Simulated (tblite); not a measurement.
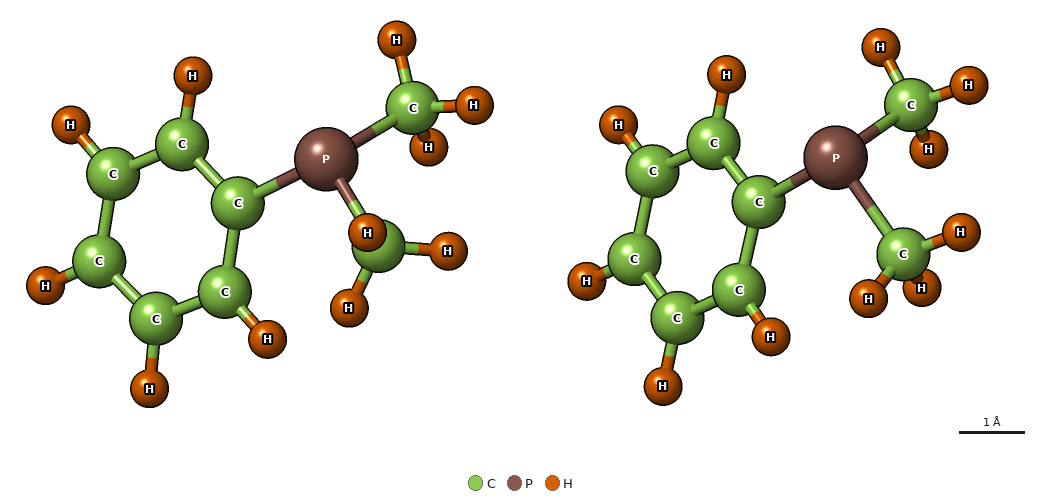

Two geometries of C$_{8}$H$_{11}$P, drawn at one scale. One is the start of a relaxation, the other its converged end. Style: ball-and-stick. Shown at a tilt.

These are results of GFN2-xTB geometry optimisation, gas phase in tblite 0.8.0, not measurements. 

Which one is relaxed?

Answer. The right one is the relaxed one. The atom that moves furthest after the best rigid fit is an H atom (1.41 Å). By element the largest moves are H 1.41 Å, P 0.42 Å, C 0.39 Å. Some distances before and after: C–H 1.140 → 1.089 Å, C–H 1.116 → 1.089 Å, C–H 1.097 → 1.080 Å, C–C 1.390 → 1.381 Å. Among the angles between lasting bonds that change: C–P–C 112.8° → 97.8°, C–P–C 107.2° → 96.9°, C–P–C 110.8° → 101.0°. Among other motions, torsion angles change about C–P by about 65°, C–P by about 25°. The energy falls by 74.4 kJ/mol in 173 geometry steps.
